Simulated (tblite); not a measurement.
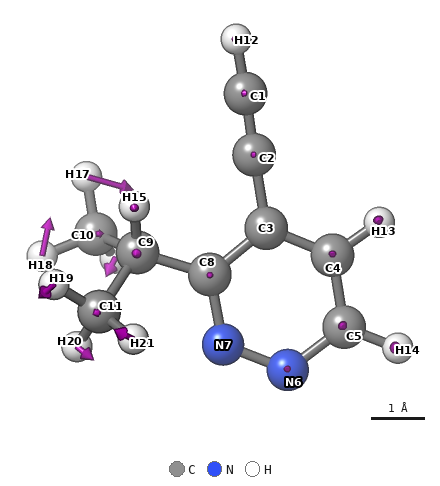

A relaxation of C9H10N2. The starting structure is drawn; purple arrows show the displacements, at their true length. The two geometries are superimposed by the best rigid fit.

A ball-and-stick model, seen face on.

These are results of GFN2-xTB geometry optimisation, gas phase in tblite 0.8.0, not measurements. 

Question: What did the optimiser do to the structure, and how much energy did it gain?

Answer: An H atom moves most after the best rigid fit: 1.01 Å. By element the largest moves are H 1.01 Å, C 0.19 Å, N 0.10 Å. Near-neighbour distances that change, for instance: C–C 1.458 → 1.533 Å, C–C 1.444 → 1.504 Å, C–N 1.367 → 1.318 Å, C–H 1.128 → 1.087 Å. Among the angles between lasting bonds that change: C–C–C 122.0° → 108.4°, C–C–H 104.0° → 110.1°, C–C–H 116.0° → 121.8°. Among other motions, torsion angles change about C–C by about 40°, C–C by about 25°. After 81 geometry steps the energy has fallen by 19.9 kcal/mol. Cost: 0.68 s on 1 thread of Intel(R) Xeon(R) Platinum 8488C, on a shared host.
